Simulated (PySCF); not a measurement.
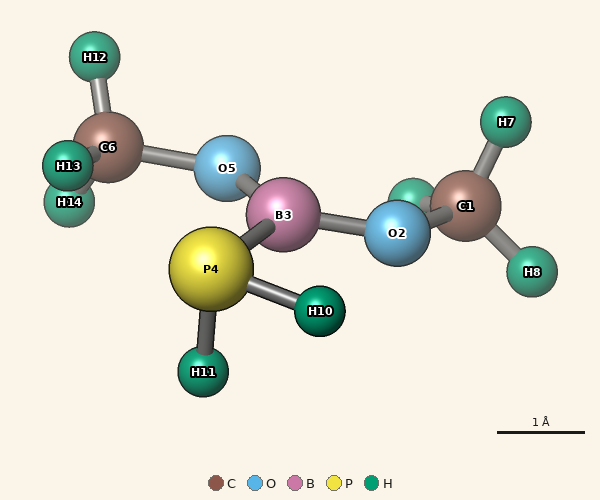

The structure (ball-and-stick view, seen at a tilt; atoms are numbered from 1 in the order of the input). Bond lengths as drawn: B–O 1.34 to 1.35 Å, B–P 1.97 Å, C–H 1.09 to 1.10 Å, C–O 1.40 to 1.42 Å and H–P 1.38 to 1.40 Å.

NMR shielding calculation, with input and output: C$_{2}$H$_{8}$BO$_{2}$P

System: C$_{2}$H$_{8}$BO$_{2}$P.
Method: GIAO PBE0/pcSseg-1 NMR shielding, non-relativistic, gas phase (PySCF 2.14.0).

The geometry comes from this level: GFN2-xTB, coordinate held. Figures and captions count atoms from 1; the log counts them from 0 in places.

Input file
```
{"job": {"kind": "nmr", "xc": "PBE0", "basis": "pcSseg-1", "every": 1, "pop": false}, "charge": 0, "multiplicity": 1}
C     -2.090353    -0.882009    -0.306136
O     -1.419264     0.342644    -0.071449
B     -0.100391     0.429470     0.159033
P      0.551215     2.281056     0.356336
O      0.668363    -0.676371     0.172220
C      2.056418    -0.681230     0.387896
H     -2.533696    -1.233441     0.627715
H     -2.877882    -0.694262    -1.036430
H     -1.398905    -1.635862    -0.683006
H     -0.749656     2.636825     0.041332
H      0.670524     2.183318    -1.031216
H      2.275941    -1.366617     1.208907
H      2.422483     0.320797     0.637506
H      2.554585    -1.031824    -0.519328
```

The first line tells a small driver script what to run in PySCF; the rest is the geometry in Å.

Run as:
```bash
OMP_NUM_THREADS=1 python <driver script> task.json out
```

The program's output
```
coarse grid: 12016 points
cycle   1  E = -597.1288682948  dE =  6.680e-01  |g| = 7.324e-01  |ddm| = 3.097e+00
cycle   2  E = -597.0187438706  dE =  1.101e-01  |g| = 1.078e+00  |ddm| = 1.279e+00
cycle   3  E = -597.2246298113  dE = -2.059e-01  |g| = 6.079e-02  |ddm| = 8.173e-01
cycle   4  E = -597.2253602685  dE = -7.305e-04  |g| = 1.989e-02  |ddm| = 7.827e-02
cycle   5  E = -597.2254431118  dE = -8.284e-05  |g| = 7.463e-03  |ddm| = 2.681e-02
cycle   6  E = -597.2254515380  dE = -8.426e-06  |g| = 3.433e-03  |ddm| = 7.008e-03
cycle   7  E = -597.2254535758  dE = -2.038e-06  |g| = 3.576e-04  |ddm| = 2.366e-03
final grid: 110944 points
cycle   8  E = -597.2795299920  dE = -2.897e-05  |g| = 1.145e-02  |ddm| = 2.530e-02
cycle   9  E = -597.2795120851  dE =  1.791e-05  |g| = 1.551e-02  |ddm| = 1.423e-02
cycle  10  E = -597.2795541579  dE = -4.207e-05  |g| = 1.259e-03  |ddm| = 8.242e-03
cycle  11  E = -597.2795545255  dE = -3.677e-07  |g| = 9.106e-05  |ddm| = 1.237e-03
cycle  12  E = -597.2795545272  dE = -1.665e-09  |g| = 4.082e-05  |ddm| = 1.318e-04
cycle  13  E = -597.2795545275  dE = -2.949e-10  |g| = 2.072e-05  |ddm| = 4.151e-05
```

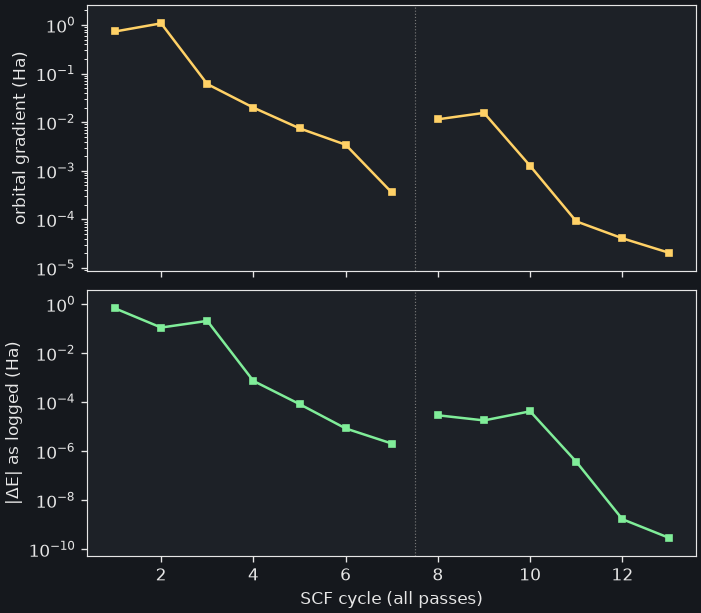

Convergence of the self-consistent field: orbital gradient and size of the energy change against the SCF cycle. The dotted line marks the change from a coarse to the final integration grid. The first 7 cycles use a coarse grid, the final grid takes over at cycle 8, and the field converges after 13 cycles in all.

```
converged SCF energy = -597.2795545275

GIAO shielding tensors (ppm)
atom      isotropic    diamagn.    paramagn.     s11        s22        s33       span
  0 C      133.818     245.268    -111.450    103.188    114.575    183.691     80.503
  1 O      216.328     396.122    -179.794    109.067    234.266    305.651    196.584
  2 B       69.014     200.881    -131.867     59.832     68.785     78.425     18.592
  3 P      634.571     968.480    -333.908    537.187    678.014    688.513    151.326
  4 O      206.812     399.215    -192.403      6.049    278.084    336.303    330.254
  5 C      128.057     243.814    -115.757     99.328    103.031    181.814     82.486
  6 H       28.069      29.206      -1.137     23.998     25.645     34.564     10.566
  7 H       28.053      28.729      -0.676     23.744     26.136     34.278     10.534
  8 H       27.318      30.878      -3.560     22.547     26.938     32.469      9.922
  9 H       30.696      31.552      -0.856     24.885     28.687     38.515     13.629
 10 H       31.006      31.195      -0.189     26.901     28.207     37.911     11.009
 11 H       27.675      28.376      -0.701     23.628     25.423     33.974     10.346
 12 H       27.707      29.409      -1.702     23.214     28.395     31.512      8.298
 13 H       27.781      28.785      -1.004     23.956     25.421     33.965     10.009
```

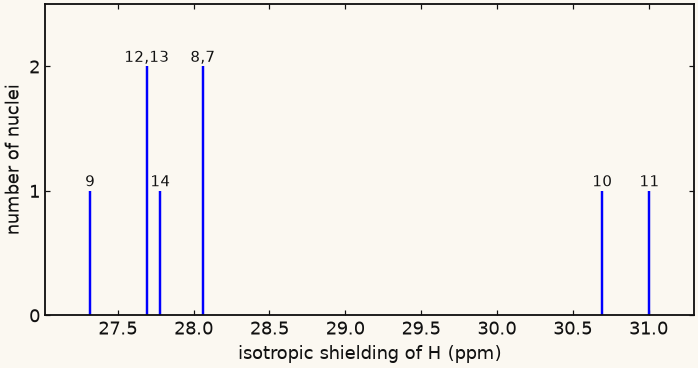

Isotropic shieldings of the hydrogen nuclei in this fixed geometry, labelled by atom number; shielding grows to the right, so chemical shift grows to the left. The least shielded is H9 (27.3 ppm), the most shielded H11 (31.0 ppm).

Results in brief

- outcome: converged
- total energy: −597.279555 hartree
- HOMO: −7.42 eV
- LUMO: 0.82 eV
- dipole moment: 2.25 D
- isotropic shielding, C: 128.1 to 133.8 ppm
- isotropic shielding, O: 206.8 to 216.3 ppm
- isotropic shielding, B: 69.0 ppm
- isotropic shielding, P: 634.6 ppm
- isotropic shielding, H: 27.3 to 31.0 ppm
- hardware: 1 CPU thread, shared host
- wall time: 13 s
- peak memory: 0.71 GiB

Hardware: one thread of AMD EPYC 7B13. The machine was shared with other jobs.
